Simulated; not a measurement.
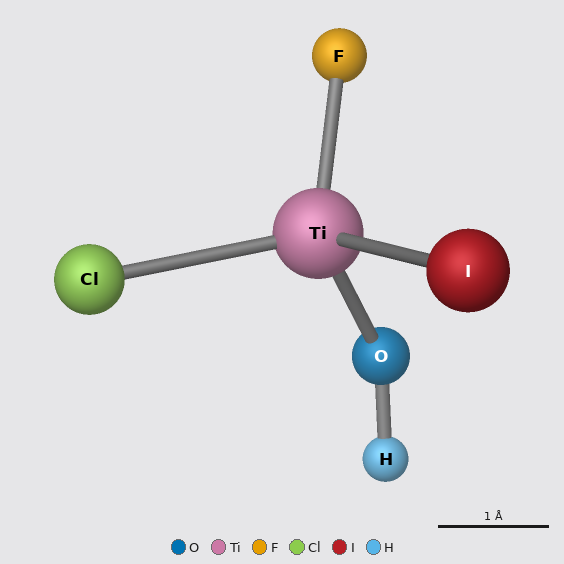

The structure as it stands in the input.

Input file:

```yaml
crystal:
  periodic: [false, false, false]
  atoms:
    - {symbol: O, position_ang: [0.153893, 0.015542, 1.398376]}
    - {symbol: Ti, position_ang: [0.197288, -0.160635, -0.344360]}
    - {symbol: F, position_ang: [1.760398, -0.764352, -0.816712]}
    - {symbol: Cl, position_ang: [-1.389310, -1.516073, -0.982322]}
    - {symbol: I, position_ang: [-0.221505, 2.130300, -1.405236]}
    - {symbol: H, position_ang: [-0.458564, 0.231319, 2.103953]}
basis:
  gaussian: {orbitals: def2-SVP}
hamiltonian: {xc: {name: BLYP}}
md: {timestep: 2 fs, n_steps: 20, ensemble: nvt_langevin, temperature: 300, initial_velocities: maxwell_boltzmann, friction: 0.01, seed: 791}
```

Command:

```sh
dft run in.yaml --threads 4 --pin off --events-out ev --progress --plain --max-ram 10444MiB
```

What the program printed (its end):

```
mean field -48514.29916012 eV, -1782.8676099613 hartree, gradient 7.1e-6 eV, S^2 0.000000; 1 other end points of the search recorded, 0 dependent functions left out
the calculation of the forces begins
reference -48514.29959921 eV, -1782.8676260977 hartree; 41, 41 occupied and 67, 67 virtual orbitals, 1240 factors
md step    20: t =    40.00 fs  T =   120.7 K  F+E_penalty+E_count = -48514.29916012 eV  E_kin = 0.093622 eV  (28 SCF iters)
Total energy: -48514.29959921 eV, -1782.8676260977 hartree
Atom 0 at     0.272925     0.184575     1.469751 Å, force     0.486581    -0.972170    -0.720243 eV/Å
Atom 1 at     0.173547    -0.111744    -0.259811 Å, force    -0.826715    -0.150528    -0.587562 eV/Å
Atom 2 at     1.658978    -0.759387    -0.842693 Å, force     0.907408    -0.303331    -0.142479 eV/Å
Atom 3 at    -1.387979    -1.543203    -0.970686 Å, force     0.034328     0.145717     0.287634 eV/Å
Atom 4 at    -0.215285     2.128224    -1.475880 Å, force    -0.055604     0.302951    -0.078919 eV/Å
Atom 5 at    -0.034098     0.764248     2.149291 Å, force    -0.545997     0.977362     1.241570 eV/Å
Dipole moment:    -0.062086     0.275033     0.497615 e Å
```

The run converged.

The run behind this (6 atoms in its input) took 33 s on 4 threads of Arm Neoverse V1. The host was shared, so the time is rough. The program was a development build.
